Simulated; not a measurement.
## Run report: LuScAs2, Wannier-function calculation

The run: Wannier-function calculation of LuScAs2 (P4/mmm, 4 atoms in the cell). Method and program: maximally localised Wannier functions of PBE bands, plane waves, PAW, no spin polarisation.

The structure was built on a prototype by a generator; it need not be a known phase. The geometry comes from this level: r2SCAN. It belongs to a series of runs on one base structure; here: metal d. Figures and captions count atoms from 1; the log counts them from 0 in places.

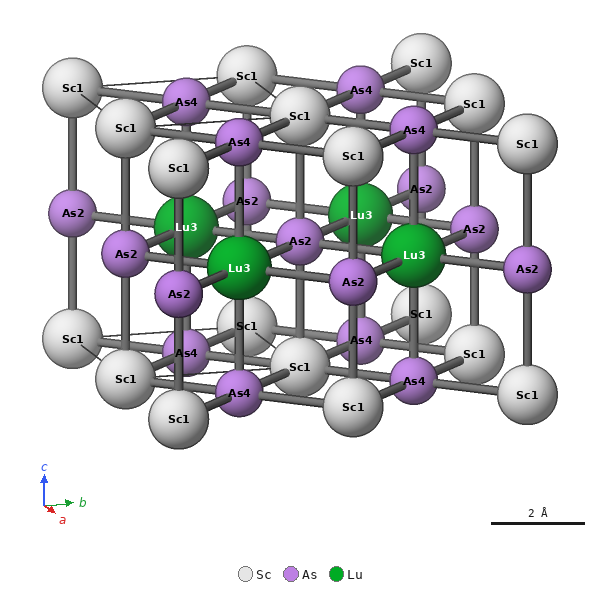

Figure 1. The structure as given in the input (ball-and-stick view of the cell of the calculation, repeated 2 × 2 × 1, seen slightly off an axis; atoms are numbered from 1 in the order of the input). An atom can appear more than once, as a periodic image.

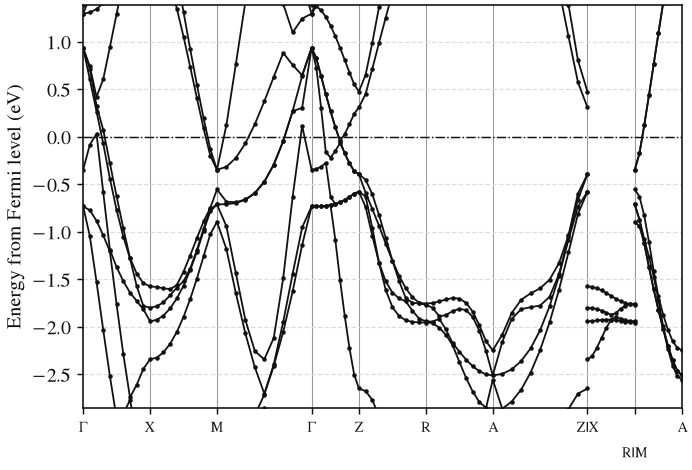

Figure 2. Band structure along Γ–X–M–Γ–Z–R–A–Z|X–R|M–A, with energies from the Fermi level. Bands cross the Fermi level: a metal at this level of theory.

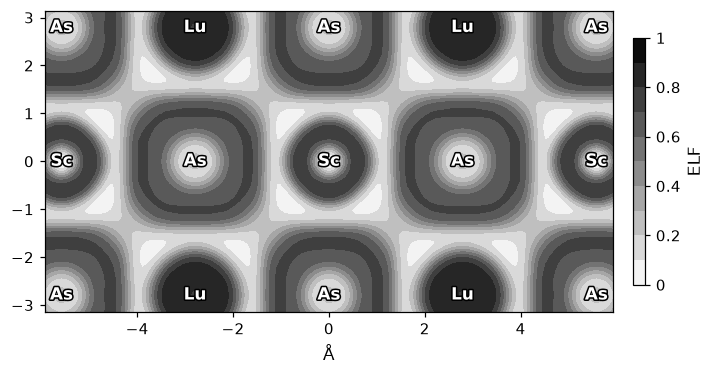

Figure 3. ELF on the (110) plane of the conventional cell. The section cuts through Sc, As and Lu sites. Sc–As (2.79 Å): the ELF is about 0.45 at the midpoint. Lu–As (2.79 Å): the ELF is about 0.35 at the midpoint. The strong features right at Sc and Lu lie inside the PAW spheres (semicore, d or f shells) and say nothing about bonding. The fields are those of the smooth PAW valence density.

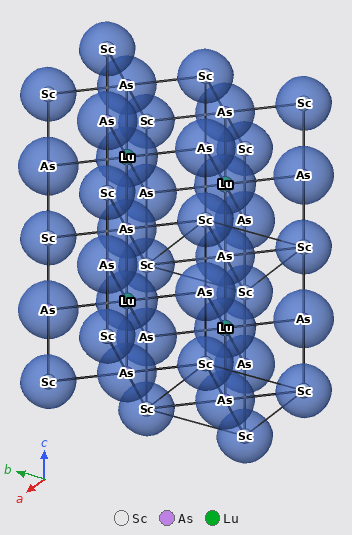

Figure 4. Isosurface of the valence pseudo-density at 0.5 e/Å³ (blue), seen at an oblique angle. Sticks mark near contacts. The outline is the cell set on symmetry axes. At this value the density breaks into separate islands; it holds about 80 % of the electrons treated as valence (semicore included). It is pinched off along the Sc–As (2.79 Å) and Lu–As (2.79 Å) contacts. On the grid the lowest density along these lines, outside the cores, is 0.24 e/Å³ (Sc–As, 2.79 Å) and 0.29 e/Å³ (Lu–As, 2.79 Å).

These pictures come from the run below.

### Input
```yaml
crystal:
  lattice:
    - [3.9468993676, 0.0, 0.0]
    - [0.0, 3.9468993676, 0.0]
    - [0.0, 0.0, 5.5797534933]
  atoms:
    - { symbol: Sc, position: [0.0, 0.0, 0.0] }
    - { symbol: As, position: [0.0, 0.0, 0.5] }
    - { symbol: Lu, position: [0.5, 0.5, 0.5] }
    - { symbol: As, position: [0.5, 0.5, 0.0] }
kpoints:
  mp_grid: { grid: [6, 6, 4] }
  band_path:
    path:
      - [[0.0, 0.0, 0.0], [-2.823577354612e-52, 0.5, 0.0], [0.5, 0.5, 0.0], [0.0, 0.0, 0.0], [0.0, 0.0, 0.5], [-2.823577354612e-52, 0.5, 0.5], [0.5, 0.5, 0.5], [0.0, 0.0, 0.5]]
      - [[-2.823577354612e-52, 0.5, 0.0], [-2.823577354612e-52, 0.5, 0.5]]
      - [[0.5, 0.5, 0.0], [0.5, 0.5, 0.5]]
    npoints: 10
hamiltonian:
  xc: pbe
scf:
  occupations: { method: fermi_dirac, width: 0.02 }
  n_extra_bands: 6
output:
  forces: false
  stress: false
  eigenvalues: true
  wannier:
    kmesh: [4, 4, 4]
    projections: [{ species: Sc, l: d, shell: 3 }, { species: Lu, l: d, shell: 5 }]
    minimise: true
    write_hr: true
    conv_tol: 1.0e-08
    max_iter: 3000
  write_density: true
  write_potential: true
  elf: true
  volumetric_format: npy
```

### File wannier.win
```
! dft wannier90 interface
! projections by site (counted from 0) and shell: 0 3D, 2 5D
! states of the run's bands (counted from 1): combinations of 21-45
! their least projectability: 0.2931
num_bands = 10
num_wann  = 10
num_iter  = 2000
conv_tol = 1e-8
conv_window = 5
guiding_centres = true
write_hr = true

begin unit_cell_cart
Ang
             3.9468993676                      0.0                      0.0
                      0.0             3.9468993676                      0.0
                      0.0                      0.0             5.5797534933
end unit_cell_cart

begin atoms_frac
Sc                       0.0                      0.0                      0.0
As                       0.0                      0.0                      0.5
Lu                       0.5                      0.5                      0.5
As                       0.5                      0.5                      0.0
end atoms_frac

mp_grid = 4 4 4
```

Run as:
```bash
dft run input.yaml --threads 4 --pin off --max-ram 3686MiB --backend cpu --events-out ev --progress --plain --runs-dir out
```

### The program's output
```
Lu: projections on atomic orbitals take those of the free atom [Kr 4d10] 4f14 5s2 5p6 5d1 6s2, of charge +0.00 (hamiltonian.pseudopotentials.projection_atoms); the dataset's partial waves leave at most 5.1e-5 of an orbital's norm unspanned inside its sphere
scf.n_extra_bands = 6 over 33 filled bands (N_el = 66.0): the run solves 39 bands
Engine: dft, x86_64-unknown-linux-gnu
Pseudopotentials: kind: paw
Pseudopotential: Sc, paw, valence charge 11, recommended cutoff 420 eV (normal), Sc.paw
Pseudopotential: As, paw, valence charge 15, recommended cutoff 420 eV (normal), As.paw
Pseudopotential: Lu, paw, valence charge 25, recommended cutoff 420 eV (normal), Lu.paw
Functional definition: PBE
  parameter kappa = 0.804
  parameter beta = 0.06672455060314922
  exchange = pbe_x(kappa = kappa, mu = beta*pi^2/3)
  correlation = pbe_c(beta = beta)
Crystal: 4 atoms, lattice volume = 86.921 Å³
Basis set: ecut = 420 eV, 1715 PW (Γ)
Bands: 39, of which v1, the nominal top of the filled ones, is band 33 counted from 1 (32 counted from 0)
Symmetry: 16 space group operations
Space group: P4/mmm (ITA 123), of the structure as read, at distance tolerance 4.4e-5 Å
k-points: 30 of 144
Non-local potential: Sc, projectors of the file, l = 0: 3, l = 1: 2, l = 2: 3, l = 3: 1
Non-local potential: As, projectors of the file, l = 0: 2, l = 1: 2, l = 2: 3, l = 3: 1
Non-local potential: Lu, projectors of the file, l = 0: 3, l = 1: 2, l = 2: 2, l = 3: 3
PAW form: soft (Blöchl's): semilocal exchange-correlation on the pseudo side does not see the compensation charge
PAW one-centre angular grid: Sc, 590 points (default); XC on 64 Gauss nodes
PAW one-centre angular grid: As, 590 points (default); XC on 64 Gauss nodes
PAW one-centre angular grid: Lu, 590 points (default); XC on 64 Gauss nodes
Initial density: superposition of atomic densities (neutral atoms: chi_scale 0, normalization atom), corrected by the library's trained network
Initial wavefunctions: pseudopotential atomic-orbital guess
Functional: x = pbe(κ = 0.804, μ = 0.2195149727645171), c = pbe(β = 0.06672455060314922)
SCF iter   1: F=—  HF=-26586.084262 eV  |F-HF|=—  |Δ(HF+E_count)|=         —  Δρ=8.94e-4  dr2=1.37e-3  ethr=1.77e-3  ⟨swp⟩=5.9  Hψ=4826  notcnv=0
preconditioner: auto → Resta (q_TF=auto, 2.606 Å⁻¹)  ε∞=11.0  [insulator: Δε(μ)=0.113 eV  Ē_g=6.886 eV  σ=0.020 eV  W_gap=0.60  n_scr=28 (ndim 8)  ℏωp=21.8 eV  f_vac=0.000  D(μ)=0.95/eV (n_scr^D=2)  ε∞_Penn≈11.0]
SCF iter   2: F=—  HF=-26586.082500 eV  |F-HF|=—  |Δ(HF+E_count)|=   1.76e-3  Δρ=4.11e-4  dr2=2.52e-4  ethr=2.08e-6  ⟨swp⟩=3.2  Hψ=3483  notcnv=0  defer=39
SCF iter   3: F=—  HF=-26586.082528 eV  |F-HF|=—  |Δ(HF+E_count)|=   2.84e-5  Δρ=2.49e-4  dr2=8.47e-5  ethr=3.82e-7  ⟨swp⟩=2.2  Hψ=1888  notcnv=0  defer=39
SCF iter   4: F=—  HF=-26586.082504 eV  |F-HF|=—  |Δ(HF+E_count)|=   2.41e-5  Δρ=1.07e-4  dr2=1.34e-5  ethr=1.28e-7  ⟨swp⟩=2.9  Hψ=2185  notcnv=0  defer=39
SCF iter   5: F=—  HF=-26586.082504 eV  |F-HF|=—  |Δ(HF+E_count)|=   4.47e-7  Δρ=3.93e-5  dr2=1.64e-6  ethr=2.04e-8  ⟨swp⟩=2.0  Hψ=2014  notcnv=0  defer=39
SCF iter   6: F=—  HF=-26586.082504 eV  |F-HF|=—  |Δ(HF+E_count)|=   2.53e-7  Δρ=1.52e-5  dr2=2.44e-7  ethr=2.48e-9  ⟨swp⟩=2.2  Hψ=2126  notcnv=0  defer=39
SCF iter   7: F=-26586.082504 eV  HF=-26586.082504 eV  |F-HF|=2.15e-8  |Δ(HF+E_count)|=   1.69e-7  Δρ=6.00e-6  dr2=3.82e-8  ethr=1.52e-10  ⟨swp⟩=9.1  Hψ=5445  notcnv=0
SCF 1 converged in 7 iterations: F = -26586.082504 eV  dr2 = 3.82e-8
  greatest PAW one-centre occupation: 0.999 electrons in one spin orbital (limit 2), on the As atom at site 3 (counted from 0), in its partial waves of l = 2
NSCF: frozen V_eff on 93 k-points
NSCF: frozen V_eff on 22 k-points
the Wannier pass solved 22 of the 64 points of its mesh, and has the states at the others by symmetry: states obtained by the crystal's operations at points that were solved too leave a residual of 4.04e-13 eV (read by the count's bands and the next), within 6.67e-6 eV
NSCF: frozen V_eff on 22 k-points
the Wannier pass solved 22 of the 64 points of its mesh, and has the states at the others by symmetry: states obtained by the crystal's operations at points that were solved too leave a residual of 6.99e-13 eV (read by the count's bands and the next), within 6.67e-6 eV
NSCF: frozen V_eff on 22 k-points
the Wannier pass solved 22 of the 64 points of its mesh, and has the states at the others by symmetry: states obtained by the crystal's operations at points that were solved too leave a residual of 5.21e-13 eV (read by the count's bands and the next), within 6.67e-6 eV
SCF converged after 7 iterations
Free energy (F): -26586.082504 eV
Harris-Foulkes:  -26586.082504 eV  (|F-HF|=2.15e-8)
Internal energy: -26586.081335 eV  (E = F + TS)
E sigma→0 (E₀):  -26586.081920 eV
Entropy (-TS):   -0.001169 eV (-0.292 meV/atom)
Fermi energy:    12.112634 eV
--- Per-component energies (eV) ---
  E_band       = -557.296697
  E_kinetic    = 890.774866
  E_local      = -11106.562277  (includes V_loc(G=0)·N_el)
  E_nonlocal   = -684.945803
  E_hartree    = 5096.479219
  E_xc         = -484.889511
  E_vxc        = -551.313656  (∫ρ·V_xc dr)
  E_paw        = -11999.248469  (= ΣΔE_a)
  E_vpaw       = 701.796798  (= ΣTr[D̂ρ^β])
  E_aug_tail   = 0.000058  (compensation charges beyond the density's cutoff)
  E_ewald      = -8297.689417
  E_smearing   = -0.001169  (= −TS)
  E_closure    = -0.000000  (closes the sum)
  Σ components = -26586.082504   (vs F -26586.082504, Δ=0.00e0)
--- Band table (eV; the first three rows and the last of 30) ---
  k-point 0: bands = ["-43.5758", "-37.5346", "-22.3348", "-22.3297", "-22.3217", "-22.3141", "-22.3141", "-22.3035", "-22.2976", "-22.2851", "-22.2851", "-22.2801", "-16.1563", "-16.1372", "-16.1372", "-14.3128", "-14.2691", "-14.2691", "0.6795", "2.0987", "7.5946", "7.5946", "7.6080", "7.6382", "7.6479", "7.6479", "7.6530", "8.8145", "11.3797", "11.3797", "11.7657", "13.0477", "13.0477", "13.0487", "13.4076", "13.4076", "13.5015", "13.7698", "13.9208"]
  k-point 1: bands = ["-43.5758", "-37.5346", "-22.3348", "-22.3308", "-22.3217", "-22.3141", "-22.3141", "-22.3043", "-22.2976", "-22.2851", "-22.2851", "-22.2801", "-16.1552", "-16.1370", "-16.1370", "-14.3134", "-14.2691", "-14.2691", "0.9168", "1.9677", "7.5942", "7.5942", "7.6081", "7.6374", "7.6511", "7.6511", "7.6528", "8.7293", "11.0308", "11.4044", "11.4044", "11.9621", "12.2156", "12.2156", "13.1722", "13.8123", "14.4059", "14.4059", "14.8966"]
  k-point 2: bands = ["-43.5757", "-37.5345", "-22.3347", "-22.3319", "-22.3217", "-22.3141", "-22.3141", "-22.3051", "-22.2976", "-22.2851", "-22.2851", "-22.2802", "-16.1541", "-16.1369", "-16.1369", "-14.3141", "-14.2690", "-14.2690", "1.3549", "1.6292", "7.5937", "7.5937", "7.6010", "7.6367", "7.6526", "7.6544", "7.6544", "9.1419", "9.4635", "11.5335", "11.5335", "11.7170", "11.7170", "12.4224", "12.5886", "13.8582", "14.9794", "14.9794", "15.3062"]
  k-point 29: bands = ["-43.5726", "-37.5312", "-22.3345", "-22.3313", "-22.3191", "-22.3145", "-22.3145", "-22.3045", "-22.2972", "-22.2855", "-22.2855", "-22.2773", "-16.1666", "-16.1666", "-16.1483", "-14.3396", "-14.3396", "-14.2997", "2.1993", "2.4539", "7.6010", "7.6229", "7.6229", "7.6478", "7.6478", "7.6567", "7.6695", "9.2258", "9.2258", "9.5555", "9.6011", "9.6011", "9.8650", "14.3243", "14.3243", "14.8098", "14.9428", "15.2314", "15.5072"]
Wannier search: line search 1 of at most 3000: gauge-dependent spread (as the search counts it) 0.8582084 Å², largest recent change 1.5e-1 Å² and fall left 4.5e-4 Å² against conv_tol 1.0e-8 Å², 0 stops escaped
```

### File rho_z.tsv
```
# z_ang	rho[e/angstrom^3]
# format = dft-planar-average/11
# lattice	3.946899368	0.000000000	0.000000000
# lattice	0.000000000	3.946899368	0.000000000
# lattice	0.000000000	0.000000000	5.579753493
# sites	4
# site	21	0.000000000	0.000000000	0.000000000
# site	33	0.000000000	0.000000000	2.789876747
# site	71	1.973449684	1.973449684	2.789876747
# site	33	1.973449684	1.973449684	0.000000000
0.000000	1.742780e0
0.139494	1.587385e0
0.278988	1.214850e0
0.418482	8.117664e-1
0.557975	5.047519e-1
0.697469	3.171340e-1
0.836963	2.167393e-1
0.976457	1.650890e-1
1.115951	1.376426e-1
1.255445	1.240309e-1
1.394938	1.208221e-1
1.534432	1.276131e-1
1.673926	1.471557e-1
1.813420	1.857472e-1
1.952914	2.599927e-1
2.092408	4.092860e-1
2.231901	7.030141e-1
2.371395	1.218412e0
2.510889	1.942798e0
2.650383	2.646596e0
2.789877	2.947808e0
2.929371	2.646596e0
3.068864	1.942798e0
3.208358	1.218412e0
3.347852	7.030141e-1
3.487346	4.092860e-1
3.626840	2.599927e-1
3.766334	1.857472e-1
3.905827	1.471557e-1
4.045321	1.276131e-1
4.184815	1.208221e-1
4.324309	1.240309e-1
4.463803	1.376426e-1
4.603297	1.650890e-1
4.742790	2.167393e-1
4.882284	3.171340e-1
5.021778	5.047519e-1
5.161272	8.117664e-1
5.300766	1.214850e0
5.440260	1.587385e0
```

### File v_z.tsv
```
# z_ang	v_es[eV]	v_tot[eV]
# format = dft-planar-average/11
# xc	pbe
# density_cutoff_ev	1680
# datasets	Sc=:simpson_from_first_knot:soft	As=:simpson_from_first_knot:soft	Lu=:simpson_from_first_knot:soft
# lattice	3.946899368	0.000000000	0.000000000
# lattice	0.000000000	3.946899368	0.000000000
# lattice	0.000000000	0.000000000	5.579753493
# sites	4
# site	21	0.000000000	0.000000000	0.000000000
# site	33	0.000000000	0.000000000	2.789876747
# site	71	1.973449684	1.973449684	2.789876747
# site	33	1.973449684	1.973449684	0.000000000
0.000000	2.509748e0	-1.023075e1
0.139494	2.743166e0	-9.861127e0
0.278988	3.447220e0	-8.740892e0
0.418482	4.626348e0	-6.896520e0
0.557975	6.248812e0	-4.430430e0
0.697469	8.206390e0	-1.586852e0
0.836963	1.025642e1	1.245425e0
0.976457	1.202321e1	3.588418e0
1.115951	1.317479e1	5.003367e0
1.255445	1.373077e1	5.694068e0
1.394938	1.384432e1	5.858628e0
1.534432	1.352674e1	5.436466e0
1.673926	1.276058e1	4.506001e0
1.813420	1.137035e1	2.670292e0
1.952914	9.172781e0	-2.853898e-1
2.092408	6.491536e0	-3.894003e0
2.231901	3.926072e0	-7.472826e0
2.371395	1.854999e0	-1.051381e1
2.510889	3.914646e-1	-1.276296e1
2.650383	-4.686469e-1	-1.410845e1
2.789877	-7.505172e-1	-1.455971e1
2.929371	-4.686469e-1	-1.410845e1
3.068864	3.914646e-1	-1.276296e1
3.208358	1.854999e0	-1.051381e1
3.347852	3.926072e0	-7.472826e0
3.487346	6.491536e0	-3.894003e0
3.626840	9.172781e0	-2.853898e-1
3.766334	1.137035e1	2.670292e0
3.905827	1.276058e1	4.506001e0
4.045321	1.352674e1	5.436466e0
4.184815	1.384432e1	5.858628e0
4.324309	1.373077e1	5.694068e0
4.463803	1.317479e1	5.003367e0
4.603297	1.202321e1	3.588418e0
4.742790	1.025642e1	1.245425e0
4.882284	8.206390e0	-1.586852e0
5.021778	6.248812e0	-4.430430e0
5.161272	4.626348e0	-6.896520e0
5.300766	3.447220e0	-8.740892e0
5.440260	2.743166e0	-9.861127e0
```

### Key numbers

| quantity | value |
| --- | --- |
| outcome | converged |
| space group (tolerance 0.01 Å) | P4/mmm (123) |
| electrons treated | 66 |
| free energy | −26586.0825 eV |
| total spread of the Wannier functions | 32.514 Å² |
| Fermi energy | 12.113 eV |
| band gap | none (metallic) |
| hardware | 4 threads of Intel Xeon (Granite Rapids), 16 GiB of memory available, shared host |
| wall time | 4.8 s (CPU time 17 s) |
| peak memory | 0.55 GiB |
